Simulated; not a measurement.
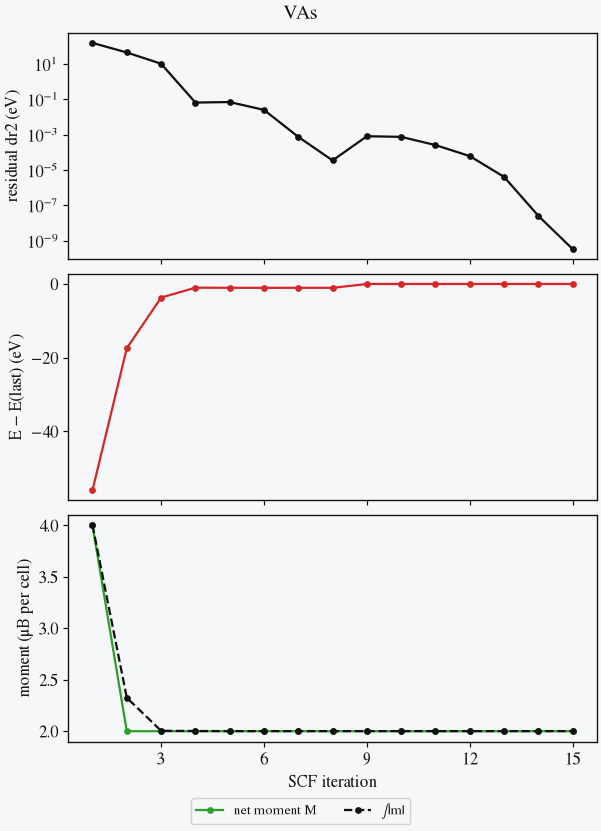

The plot shows the SCF iterations of a calculation: density residual dr2, Harris–Foulkes energy less its last value, magnetic moments. dr2 is the charge part; the magnetisation has a residual of its own.

VAs (2 atoms in the cell, total charge +6), run with an electronic-structure code.

```
crystal:
  lattice:
    - [0.0, 2.8391347851, 2.8391347851]
    - [2.8391347851, 0.0, 2.8391347851]
    - [2.8391347851, 2.8391347851, 0.0]
  atoms:
    - { symbol: V, position: [0.0, 0.0, 0.0], spin: 1.0 }
    - { symbol: As, position: [0.25, 0.25, 0.25] }
basis:
  ecutwfc: 420
  ecutrho_ratio: 4
kpoints:
  mp_grid: { grid: [12, 12, 12] }
hamiltonian:
  xc: pbe
scf:
  occupations: { method: gaussian, width: 0.05 }
  max_iter: 50
output:
  forces: true
  stress: true
magnetization:
  spin_polarized: true
total_charge: 6
```

Run as:
```bash
dft run input.yaml --threads 2 --pin off --max-ram 2662MiB --backend cpu --events-out ev --progress --plain --runs-dir out
```

> Was self-consistency reached?

The run converged; it took 15 iterations. The residual comes down, with one marked jump up, by a factor of about 25, at step 9.

> How do the moments develop?

The net moment goes from 4.0 to 2.0 μB per cell. ∫|m| ends at 2.0 μB.

> Is anything amiss with this input?

The input holds a fault (a charge that the system can't hold). The SCF closed all the same, which doesn't make the results meaningful for the real system.

The run behind this (2 atoms in its input) needed 9.2 s on 2 threads of Arm Neoverse V2, with a peak memory of 0.43 GiB. The host was shared, and the program was a development build.
